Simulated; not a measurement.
# Run report: C₂H₆FNSi, nudged elastic band (part 1 of 2)

- system: C₂H₆FNSi
- method: RKS PBE0/def2-SVP

The run did not end well. It belongs to a series of runs on one base structure; here: band between the two ends.

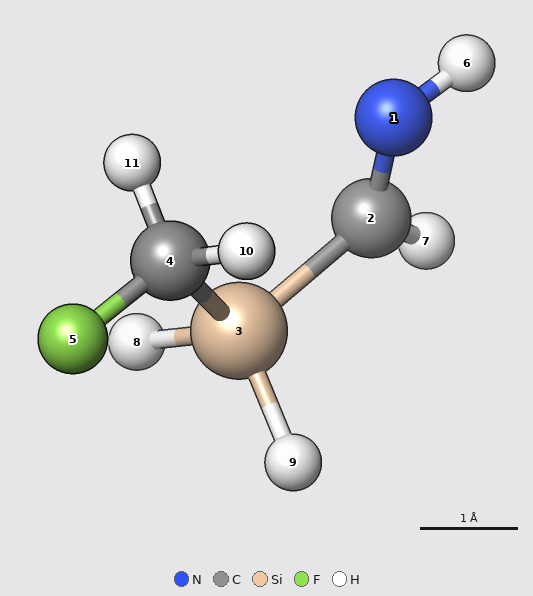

Figure 1. The structure as given in the input (ball-and-stick view, seen at a tilt; atoms are numbered from 1 in the order of the input). Bond lengths as drawn: C–F 1.38 Å, C–H 1.10 to 1.11 Å, C–N 1.27 Å, C–Si 1.90 Å, H–N 1.03 Å and H–Si 1.50 Å.

Input:
```yaml
crystal:
  periodic: [false, false, false]
  atoms:
    - { symbol: "N", position_ang: [0.711002, 0.9109, 1.558671] }
    - { symbol: C, position_ang: [-0.44053, 1.006811, 1.020355] }
    - { symbol: Si, position_ang: [-0.783731, -0.061767, -0.509599] }
    - { symbol: C, position_ang: [0.791956, -1.052863, -0.877345] }
    - { symbol: F, position_ang: [0.598392, -1.855177, -1.985147] }
    - { symbol: H, position_ang: [0.79527, 1.527594, 2.376848] }
    - { symbol: H, position_ang: [-1.228774, 1.683665, 1.414828] }
    - { symbol: H, position_ang: [-1.936617, -0.975444, -0.241764] }
    - { symbol: H, position_ang: [-1.147333, 0.810909, -1.668046] }
    - { symbol: H, position_ang: [1.64181, -0.372246, -1.057794] }
    - { symbol: H, position_ang: [1.063955, -1.679381, -0.010406] }
basis:
  gaussian: { orbitals: def2-SVP }
hamiltonian:
  xc: pbe0
neb:
  order_check: false
  images: 7
  f_tol: 0.05
  max_iterations: 60
  final_atoms:
    - { symbol: "N", position_ang: [0.07014408, 1.31949346, 1.70750377] }
    - { symbol: C, position_ang: [-0.92160206, 1.12909864, 0.89547395] }
    - { symbol: Si, position_ang: [-0.85323921, -0.05605513, -0.54873886] }
    - { symbol: C, position_ang: [0.74238154, -1.05877346, -0.91559424] }
    - { symbol: F, position_ang: [0.53022983, -1.86510644, -2.01895481] }
    - { symbol: H, position_ang: [-0.01907235, 1.97855303, 2.48635706] }
    - { symbol: H, position_ang: [0.9981922, 0.87357713, 1.68311012] }
    - { symbol: H, position_ang: [-1.95377005, -1.03993932, -0.32100146] }
    - { symbol: H, position_ang: [-1.15744675, 0.75610913, -1.76460046] }
    - { symbol: H, position_ang: [1.6024211, -0.39479665, -1.12322616] }
    - { symbol: H, position_ang: [1.02716168, -1.69915939, -0.0597279] }
  initial_path:
    images:
      - { positions_ang: [[0.711002, 0.9109, 1.558671], [-0.44053, 1.006811, 1.020355], [-0.783731, -0.061767, -0.509599], [0.791956, -1.052863, -0.877345], [0.598392, -1.855177, -1.985147], [0.79527, 1.527594, 2.376848], [-1.228774, 1.683665, 1.414828], [-1.936617, -0.975444, -0.241764], [-1.147333, 0.810909, -1.668046], [1.64181, -0.372246, -1.057794], [1.063955, -1.679381, -0.010406]] }
      - { positions_ang: [[0.66735721, 0.98134165, 1.57994625], [-0.48374492, 1.06158034, 1.00249127], [-0.80316241, -0.02862254, -0.5133807], [0.77959344, -1.02947124, -0.85483101], [0.56435813, -1.84148998, -1.95701706], [0.70442414, 1.63239594, 2.37826074], [-0.90558968, 1.28770635, 1.32956425], [-1.94961816, -0.92381118, -0.24953466], [-1.14630407, 0.83249795, -1.67122076], [1.6194631, -0.36939016, -1.03967347], [1.01862322, -1.65973613, 0.01599614]] }
      - { positions_ang: [[0.62371243, 1.0517833, 1.6012215], [-0.52695984, 1.11634967, 0.98462755], [-0.82259382, 0.00452191, -0.5171624], [0.76723088, -1.00607947, -0.83231702], [0.53032426, -1.82780296, -1.92888712], [0.61357828, 1.73719788, 2.37967349], [-0.58240535, 0.8917477, 1.24430049], [-1.96261933, -0.87217836, -0.25730531], [-1.14527515, 0.8540869, -1.67439552], [1.5971162, -0.36653431, -1.02155293], [0.97329144, -1.64009126, 0.04239829]] }
      - { positions_ang: [[0.58006764, 1.12222495, 1.62249675], [-0.57017476, 1.17111901, 0.96676382], [-0.84202524, 0.03766637, -0.52094411], [0.75486832, -0.98268771, -0.80980304], [0.49629038, -1.81411594, -1.90075718], [0.52273242, 1.84199981, 2.38108623], [-0.25922103, 0.49578905, 1.15903674], [-1.97562049, -0.82054554, -0.26507597], [-1.14424622, 0.87567586, -1.67757028], [1.57476931, -0.36367847, -1.0034324], [0.92795967, -1.62044639, 0.06880043]] }
      - { positions_ang: [[0.53642285, 1.19266659, 1.64377199], [-0.61338968, 1.22588834, 0.94890009], [-0.86145665, 0.07081083, -0.52472581], [0.74250576, -0.95929594, -0.78728905], [0.46225651, -1.80042892, -1.87262724], [0.43188656, 1.94680175, 2.38249898], [0.06396329, 0.0998304, 1.07377298], [-1.98862165, -0.76891272, -0.27284662], [-1.1432173, 0.89726481, -1.68074504], [1.55242241, -0.36082263, -0.98531186], [0.88262789, -1.60080153, 0.09520257]] }
      - { positions_ang: [[0.41985316, 1.22437331, 1.65970494], [-0.69044277, 1.20169092, 0.93554356], [-0.85940229, 0.03909434, -0.53072907], [0.7424747, -0.98416532, -0.81936535], [0.47924984, -1.8165983, -1.90920913], [0.31914684, 1.95473957, 2.4084635], [0.29752052, 0.29326708, 1.22610727], [-1.97990875, -0.83666937, -0.28488533], [-1.14677466, 0.86197589, -1.70170889], [1.56492208, -0.36931613, -1.01979044], [0.91876134, -1.62539099, 0.05646995]] }
      - { positions_ang: [[0.30328347, 1.25608003, 1.67563788], [-0.76749587, 1.17749349, 0.92218702], [-0.85734793, 0.00737785, -0.53673234], [0.74244365, -1.0090347, -0.85144164], [0.49624317, -1.83276768, -1.94579102], [0.20640711, 1.96267739, 2.43442802], [0.53107775, 0.48670377, 1.37844155], [-1.97119585, -0.90442602, -0.29692404], [-1.15033203, 0.82668697, -1.72267275], [1.57742176, -0.37780964, -1.05426901], [0.95489478, -1.64998046, 0.01773734]] }
      - { positions_ang: [[0.18671377, 1.28778674, 1.69157082], [-0.84454896, 1.15329607, 0.90883048], [-0.85529357, -0.02433864, -0.5427356], [0.74241259, -1.03390408, -0.88351794], [0.5132365, -1.84893706, -1.98237292], [0.09366738, 1.97061521, 2.46039254], [0.76463497, 0.68014045, 1.53077584], [-1.96248295, -0.97218267, -0.30896275], [-1.15388939, 0.79139805, -1.74363661], [1.58992143, -0.38630315, -1.08874759], [0.99102823, -1.67456992, -0.02099528]] }
      - { positions_ang: [[0.07014408, 1.31949346, 1.70750377], [-0.92160206, 1.12909864, 0.89547395], [-0.85323921, -0.05605513, -0.54873886], [0.74238154, -1.05877346, -0.91559424], [0.53022983, -1.86510644, -2.01895481], [-0.01907235, 1.97855303, 2.48635706], [0.9981922, 0.87357713, 1.68311012], [-1.95377005, -1.03993932, -0.32100146], [-1.15744675, 0.75610913, -1.76460046], [1.6024211, -0.39479665, -1.12322616], [1.02716168, -1.69915939, -0.0597279]] }
```

Machine: 2 threads of Intel Xeon @ 2.90GHz (Ice Lake), 16 GiB of memory available, shared host.

Command:
```bash
dft run input.yaml --threads 2 --pin off --max-ram 3072MiB --backend cpu --events-out ev --progress --plain --runs-dir out
```

Output:
```
Engine: dft, x86_64-unknown-linux-gnu
Functional definition: PBE0
  parameter a = 0.25
  parameter kappa = 0.804
  parameter beta = 0.06672455060314922
  exchange = (1 - a)*pbe_x(kappa = kappa, mu = beta*pi^2/3) + a*exact_x
  correlation = pbe_c(beta = beta)
1135 factors; integrals over basis functions are off by at most 3.2e-4 eV
mean field evaluation 1: about -14233.0228 eV, gradient 4.4e1 eV
mean field evaluation 2: about -14230.0079 eV, gradient 5.7e1 eV
mean field evaluation 4: about -14237.3940 eV, gradient 2.8e0 eV
mean field evaluation 8: about -14237.4398 eV, gradient 2.3e-1 eV
mean field evaluation 16: about -14237.4399 eV, gradient 3.2e-5 eV
mean field -14237.43990199 eV, -523.2162659146 hartree, gradient 3.2e-5 eV, S^2 0.000000; 0 other end points of the search recorded, 0 dependent functions left out
the calculation of the forces begins
reference -14237.43992808 eV, -523.2162668736 hartree; 24, 24 occupied and 80, 80 virtual orbitals, 1135 factors
1136 factors; integrals over basis functions are off by at most 7.3e-4 eV
mean field evaluation 32: about -14235.9231 eV, gradient 1.5e-5 eV
mean field -14235.92307131 eV, -523.1605234155 hartree, gradient 1.5e-5 eV, S^2 0.000000; 0 other end points of the search recorded, 0 dependent functions left out
[... from here on the field's lines of each further geometry are left out, up to the last ...]
NEB iter   1: max|band force component| = 3.613e2 eV/Å  barrier→ = 74.3958 eV  barrier← = 72.8790 eV  Δτ_max = 0.1875 Å  (253 SCF iters)
NEB iter   2: max|band force component| = 2.269e2 eV/Å  barrier→ = 47.4983 eV  barrier← = 45.9815 eV  Δτ_max = 0.1999 Å  (240 SCF iters)
NEB iter   3: max|band force component| = 1.078e2 eV/Å  barrier→ = 21.4043 eV  barrier← = 19.8875 eV  Δτ_max = 0.2000 Å  (237 SCF iters)
NEB iter   4: max|band force component| = 6.477e1 eV/Å  barrier→ = 12.2024 eV  barrier← = 10.6856 eV  Δτ_max = 0.2000 Å  (241 SCF iters)
NEB iter   5: max|band force component| = 3.319e1 eV/Å  barrier→ = 6.1936 eV  barrier← = 4.6767 eV  Δτ_max = 0.2000 Å  (229 SCF iters)
NEB iter   6: max|band force component| = 1.416e1 eV/Å  barrier→ = 4.5500 eV  barrier← = 3.0332 eV  Δτ_max = 0.2000 Å  (234 SCF iters)
NEB iter   7: max|band force component| = 5.442e0 eV/Å  barrier→ = 4.6754 eV  barrier← = 3.1586 eV  Δτ_max = 0.2000 Å  (224 SCF iters)
NEB iter   8: max|band force component| = 6.396e0 eV/Å  barrier→ = 4.4183 eV  barrier← = 2.9015 eV  Δτ_max = 0.1008 Å  (231 SCF iters)
NEB iter   9: max|band force component| = 7.118e0 eV/Å  barrier→ = 3.5898 eV  barrier← = 2.0729 eV  Δτ_max = 0.1017 Å  (215 SCF iters)
NEB iter  10: max|band force component| = 4.677e0 eV/Å  barrier→ = 2.7496 eV  barrier← = 1.2328 eV  Δτ_max = 0.2000 Å  (215 SCF iters)
NEB iter  11: max|band force component| = 2.511e0 eV/Å  barrier→ = 1.6564 eV  barrier← = 0.1396 eV  Δτ_max = 0.2000 Å  (218 SCF iters)
NEB iter  12: max|band force component| = 1.114e0 eV/Å  barrier→ = 2.1099 eV  barrier← = 0.5930 eV  Δτ_max = 0.2000 Å  (216 SCF iters)
NEB iter  13: max|band force component| = 1.407e0 eV/Å  barrier→ = 2.6251 eV  barrier← = 1.1082 eV  Δτ_max = 0.1010 Å  (208 SCF iters)
NEB iter  14: max|band force component| = 1.848e0 eV/Å  barrier→ = 2.8998 eV  barrier← = 1.3830 eV  CI = image 5  Δτ_max = 0.2000 Å  (209 SCF iters)
NEB iter  15: max|band force component| = 2.383e0 eV/Å  barrier→ = 3.1892 eV  barrier← = 1.6724 eV  CI = image 5  Δτ_max = 0.2000 Å  (217 SCF iters)
NEB iter  16: max|band force component| = 3.411e0 eV/Å  barrier→ = 3.0484 eV  barrier← = 1.5315 eV  CI = image 5  Δτ_max = 0.2000 Å  (212 SCF iters)
NEB iter  17: max|band force component| = 3.579e0 eV/Å  barrier→ = 3.1290 eV  barrier← = 1.6122 eV  CI = image 5  Δτ_max = 0.1991 Å  (214 SCF iters)
NEB iter  18: max|band force component| = 3.520e0 eV/Å  barrier→ = 3.3834 eV  barrier← = 1.8666 eV  CI = image 5  Δτ_max = 0.2000 Å  (215 SCF iters)
NEB iter  19: max|band force component| = 3.706e0 eV/Å  barrier→ = 3.9969 eV  barrier← = 2.4801 eV  CI = image 5  Δτ_max = 0.1999 Å  (215 SCF iters)
NEB iter  20: max|band force component| = 2.812e0 eV/Å  barrier→ = 4.4076 eV  barrier← = 2.8908 eV  CI = image 5  Δτ_max = 0.1997 Å  (217 SCF iters)
NEB iter  21: max|band force component| = 1.761e0 eV/Å  barrier→ = 4.3362 eV  barrier← = 2.8193 eV  CI = image 5  Δτ_max = 0.2000 Å  (216 SCF iters)
NEB iter  22: max|band force component| = 1.168e0 eV/Å  barrier→ = 4.2307 eV  barrier← = 2.7139 eV  CI = image 5  Δτ_max = 0.1992 Å  (214 SCF iters)
NEB iter  23: max|band force component| = 7.879e-1 eV/Å  barrier→ = 4.1176 eV  barrier← = 2.6008 eV  CI = image 5  Δτ_max = 0.1995 Å  (218 SCF iters)
NEB iter  24: max|band force component| = 1.144e0 eV/Å  barrier→ = 3.9923 eV  barrier← = 2.4754 eV  CI = image 5  Δτ_max = 0.1000 Å  (215 SCF iters)
NEB iter  25: max|band force component| = 1.079e0 eV/Å  barrier→ = 3.9325 eV  barrier← = 2.4156 eV  CI = image 5  Δτ_max = 0.1997 Å  (221 SCF iters)
NEB iter  26: max|band force component| = 1.099e0 eV/Å  barrier→ = 3.7748 eV  barrier← = 2.2579 eV  CI = image 5  Δτ_max = 0.1998 Å  (219 SCF iters)
NEB iter  27: max|band force component| = 2.088e0 eV/Å  barrier→ = 3.6623 eV  barrier← = 2.1454 eV  CI = image 5  Δτ_max = 0.1001 Å  (224 SCF iters)
NEB iter  28: max|band force component| = 1.899e0 eV/Å  barrier→ = 3.6252 eV  barrier← = 2.1083 eV  CI = image 5  Δτ_max = 0.1003 Å  (217 SCF iters)
NEB iter  29: max|band force component| = 1.428e0 eV/Å  barrier→ = 3.6060 eV  barrier← = 2.0891 eV  CI = image 5  Δτ_max = 0.2000 Å  (220 SCF iters)
NEB iter  30: max|band force component| = 1.116e0 eV/Å  barrier→ = 3.5826 eV  barrier← = 2.0657 eV  CI = image 5  Δτ_max = 0.2000 Å  (216 SCF iters)
NEB iter  31: max|band force component| = 1.320e0 eV/Å  barrier→ = 3.5757 eV  barrier← = 2.0589 eV  CI = image 5  Δτ_max = 0.0995 Å  (215 SCF iters)
NEB iter  32: max|band force component| = 7.483e-1 eV/Å  barrier→ = 3.5731 eV  barrier← = 2.0563 eV  CI = image 5  Δτ_max = 0.1997 Å  (218 SCF iters)
NEB iter  33: max|band force component| = 4.514e-1 eV/Å  barrier→ = 3.5721 eV  barrier← = 2.0553 eV  CI = image 5  Δτ_max = 0.2000 Å  (214 SCF iters)
NEB iter  34: max|band force component| = 5.949e-1 eV/Å  barrier→ = 3.5719 eV  barrier← = 2.0550 eV  CI = image 5  Δτ_max = 0.1001 Å  (216 SCF iters)
NEB iter  35: max|band force component| = 3.671e-1 eV/Å  barrier→ = 3.5720 eV  barrier← = 2.0552 eV  CI = image 5  Δτ_max = 0.1003 Å  (211 SCF iters)
NEB iter  36: max|band force component| = 4.994e-1 eV/Å  barrier→ = 3.5718 eV  barrier← = 2.0550 eV  CI = image 5  Δτ_max = 0.1001 Å  (202 SCF iters)
NEB iter  37: max|band force component| = 2.821e-1 eV/Å  barrier→ = 3.5717 eV  barrier← = 2.0549 eV  CI = image 5  Δτ_max = 0.1000 Å  (206 SCF iters)
NEB iter  38: max|band force component| = 1.860e-1 eV/Å  barrier→ = 3.5716 eV  barrier← = 2.0548 eV  CI = image 5  Δτ_max = 0.0995 Å  (205 SCF iters)
NEB iter  39: max|band force component| = 3.548e-1 eV/Å  barrier→ = 3.5715 eV  barrier← = 2.0547 eV  CI = image 5  Δτ_max = 0.0496 Å  (198 SCF iters)
NEB iter  40: max|band force component| = 4.897e-1 eV/Å  barrier→ = 3.5714 eV  barrier← = 2.0546 eV  CI = image 5  Δτ_max = 0.0493 Å  (202 SCF iters)
NEB iter  41: max|band force component| = 6.303e-1 eV/Å  barrier→ = 3.5714 eV  barrier← = 2.0546 eV  CI = image 5  Δτ_max = 0.0996 Å  (198 SCF iters)
NEB iter  42: max|band force component| = 8.052e-1 eV/Å  barrier→ = 3.5713 eV  barrier← = 2.0545 eV  CI = image 5  Δτ_max = 0.1989 Å  (190 SCF iters)
NEB iter  43: max|band force component| = 5.936e-1 eV/Å  barrier→ = 3.5713 eV  barrier← = 2.0545 eV  CI = image 5  Δτ_max = 0.2000 Å  (186 SCF iters)
NEB iter  44: max|band force component| = 4.123e-1 eV/Å  barrier→ = 3.5713 eV  barrier← = 2.0545 eV  CI = image 5  Δτ_max = 0.1308 Å  (193 SCF iters)
NEB iter  45: max|band force component| = 4.071e-1 eV/Å  barrier→ = 3.5713 eV  barrier← = 2.0545 eV  CI = image 5  Δτ_max = 0.1998 Å  (187 SCF iters)
NEB iter  46: max|band force component| = 2.020e-1 eV/Å  barrier→ = 3.5713 eV  barrier← = 2.0545 eV  CI = image 5  Δτ_max = 0.1228 Å  (186 SCF iters)
NEB iter  47: max|band force component| = 2.157e-1 eV/Å  barrier→ = 3.5713 eV  barrier← = 2.0545 eV  CI = image 5  Δτ_max = 0.0610 Å  (184 SCF iters)
NEB iter  48: max|band force component| = 2.166e-1 eV/Å  barrier→ = 3.5713 eV  barrier← = 2.0545 eV  CI = image 5  Δτ_max = 0.0611 Å  (187 SCF iters)
NEB iter  49: max|band force component| = 1.554e-1 eV/Å  barrier→ = 3.5713 eV  barrier← = 2.0545 eV  CI = image 5  Δτ_max = 0.0610 Å  (188 SCF iters)
NEB iter  50: max|band force component| = 1.102e-1 eV/Å  barrier→ = 3.5713 eV  barrier← = 2.0545 eV  CI = image 5  Δτ_max = 0.0610 Å  (185 SCF iters)
NEB iter  51: max|band force component| = 1.173e-1 eV/Å  barrier→ = 3.5713 eV  barrier← = 2.0545 eV  CI = image 5  Δτ_max = 0.0610 Å  (186 SCF iters)
NEB iter  52: max|band force component| = 1.449e-1 eV/Å  barrier→ = 3.5713 eV  barrier← = 2.0545 eV  CI = image 5  Δτ_max = 0.0610 Å  (183 SCF iters)
NEB iter  53: max|band force component| = 1.761e-1 eV/Å  barrier→ = 3.5713 eV  barrier← = 2.0545 eV  CI = image 5  Δτ_max = 0.0611 Å  (184 SCF iters)
NEB iter  54: max|band force component| = 2.023e-1 eV/Å  barrier→ = 3.5713 eV  barrier← = 2.0545 eV  CI = image 5  Δτ_max = 0.1220 Å  (181 SCF iters)
NEB iter  55: max|band force component| = 2.241e-1 eV/Å  barrier→ = 3.5713 eV  barrier← = 2.0545 eV  CI = image 5  Δτ_max = 0.1221 Å  (178 SCF iters)
NEB iter  56: max|band force component| = 2.323e-1 eV/Å  barrier→ = 3.5713 eV  barrier← = 2.0545 eV  CI = image 5  Δτ_max = 0.1221 Å  (176 SCF iters)
NEB iter  57: max|band force component| = 2.614e-1 eV/Å  barrier→ = 3.5713 eV  barrier← = 2.0545 eV  CI = image 5  Δτ_max = 0.1220 Å  (173 SCF iters)
NEB iter  58: max|band force component| = 2.784e-1 eV/Å  barrier→ = 3.5713 eV  barrier← = 2.0545 eV  CI = image 5  Δτ_max = 0.1220 Å  (174 SCF iters)
NEB iter  59: max|band force component| = 2.464e-1 eV/Å  barrier→ = 3.5713 eV  barrier← = 2.0545 eV  CI = image 5  Δτ_max = 0.0879 Å  (175 SCF iters)
the calculation of the forces begins
reference -14235.90014463 eV, -523.1596808753 hartree; 24, 24 occupied and 80, 80 virtual orbitals, 1136 factors
these checks for a lower state are left out or cut short: starts, cluster_reference, orbital_swaps, neighbouring_geometries, increment
1136 factors; integrals over basis functions are off by at most 9.7e-4 eV
mean field -14235.88176717 eV, -523.1590055162 hartree, gradient 1.6e-5 eV, S^2 0.000000; 0 other end points of the search recorded, 0 dependent functions left out
the calculation of the forces begins
reference -14235.88179242 eV, -523.1590064443 hartree; 24, 24 occupied and 80, 80 virtual orbitals, 1136 factors
NEB iter  60: max|band force component| = 1.808e-1 eV/Å  barrier→ = 3.5713 eV  barrier← = 2.0545 eV  CI = image 5  Δτ_max = 0.0664 Å  (180 SCF iters)
```

The PBE0/def2-SVP path search behind this (11 atoms in its input) lasted 16 min of wall time on 2 threads of Intel Xeon Platinum 8375C (Ice Lake). The machine was shared, so the time is rough. The program was a development build.
